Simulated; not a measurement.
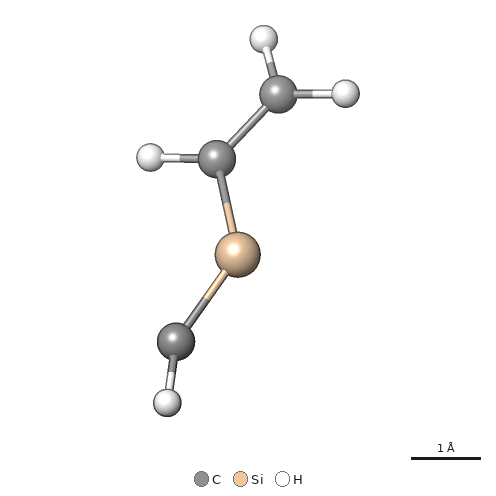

A ball-and-stick model of a molecule.

Which formula does it have?

Answer. C₃H₄Si, 8 atoms: 3 carbon, 4 hydrogen and 1 silicon.

How many atoms are distinct by symmetry?

Answer. 8: 1 C, 1 C, 1 Si, 1 C, 1 H, 1 H, 1 H, 1 H.

What is the point group of this geometry?

Answer. Cs.

How many bonds of each kind are drawn?

Answer. 4 C–H, 2 C–Si, 1 C–C. Sticks follow a distance rule.

The parts below concern this one geometry. Atoms keep their numbers from picture to picture. The computed structure is the end point of a PBE0-D4/def2-TZVP optimisation. No frequency run is at hand to confirm it as a minimum.

## Charges

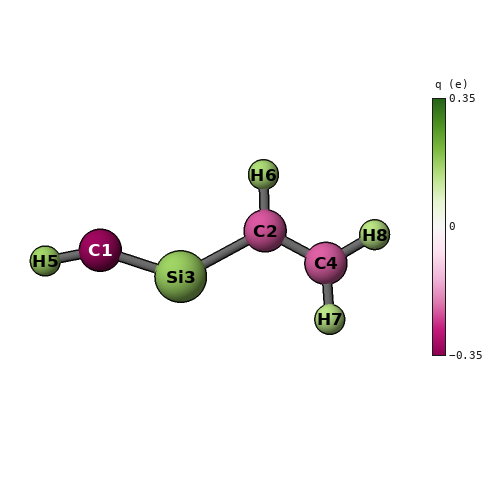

Atoms are coloured by their Mulliken charges. No frequency run is at hand to confirm it as a minimum. Method: RKS PBE0-D4/def2-TZVP.

Which atom carries the highest charge (most positive or least negative)?

Answer. Si3 (0.18 e).

And the lowest?

Answer. C1 (−0.33 e).

Give the Mulliken charges atom by atom.

```tsv
atom	value (e)
C1	−0.33
C2	−0.23
Si3	0.18
C4	−0.23
H5	0.17
H6	0.16
H7	0.14
H8	0.14
```

## Electronic properties

No frequency run is at hand to confirm it as a minimum. Level of theory: RKS PBE0-D4/def2-TZVPP.

Computed properties:

- HOMO energy (Kohn–Sham orbital): −6.38 eV
- LUMO energy (Kohn–Sham orbital): −2.63 eV
- HOMO–LUMO gap: 3.75 eV
- dispersion correction: −13.0 kJ/mol

## Dipole moment

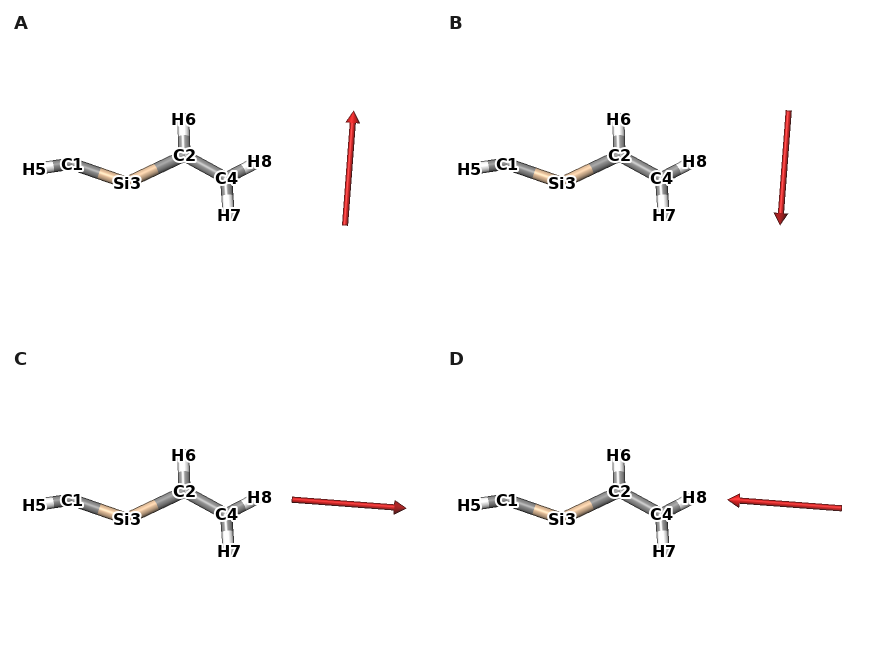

The same molecule four times, each with an arrow. No frequency run is at hand to confirm it as a minimum. Level of theory: RKS PBE0-D4/def2-TZVP.

Which arrow points along the dipole moment, from the negative to the positive end?

Answer. C. The dipole moment is 2.57 D; it points from the side of H5 to the side of H8 (the outermost atoms at the two ends).

Mulliken values depend strongly on the basis set and can even reverse the polarity of a bond.

Wall time of the runs with 8 atoms in the input: PBE0-D4/def2-TZVPP, 1.9 s; PBE0-D4/def2-TZVP, 17 s. They ran on 2 threads of Arm Neoverse V2. Launch command: `dft run in.yaml --threads 2 --pin off --events-out ev --progress --plain --max-ram 4352MiB`. The times give a sense of scale, and aren't a controlled comparison. The hosts were shared, so the times are rough. The program was a development build.
